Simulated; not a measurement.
# Band structure of 1T-PtS₂ 5 layers

1T-PtS₂ 5 layers, a = 3.574 Å in the plane. The bands below were taken from a PBE calculation by the program (a plane-wave cutoff of 420 eV and 18 × 18 × 1 k-points). Zero is the top of the valence band.

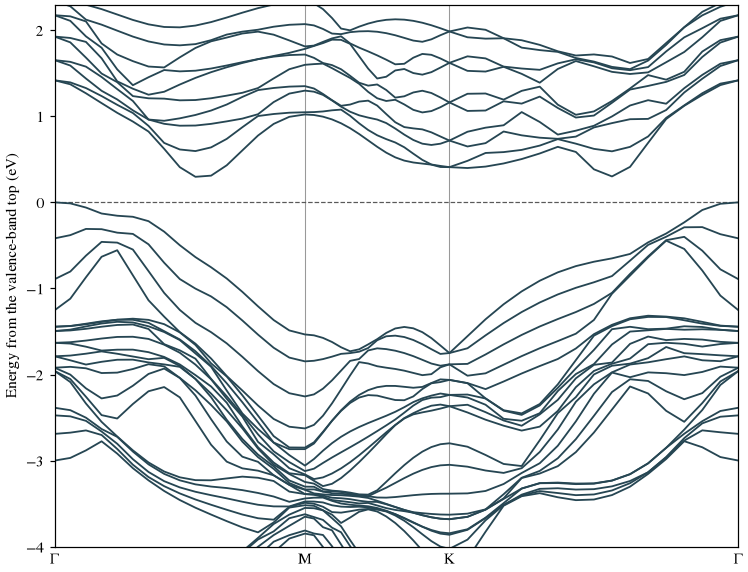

**Where on the path is the highest filled state?** At Γ.

**Where does the lowest empty state lie?** Between M and Γ (about 44 % of the way from M). Another minimum, between Γ and K (about 44 % of the way from Γ), lies only 4 meV higher.

**Is the gap on this path direct, and how large is it?** Indirect, 0.30 eV; the smallest vertical gap is 0.91 eV.

Spin–orbit coupling is left out.

Measured cost: 2.4 min on 4 threads of Intel Xeon Platinum 8175M at 2.50GHz (Skylake/Cascade Lake), shared host (SCF, bands and DOS, PBE-D3(BJ), PtS2, 15 atoms, k-mesh 18×18×1, cutoff 420 eV).
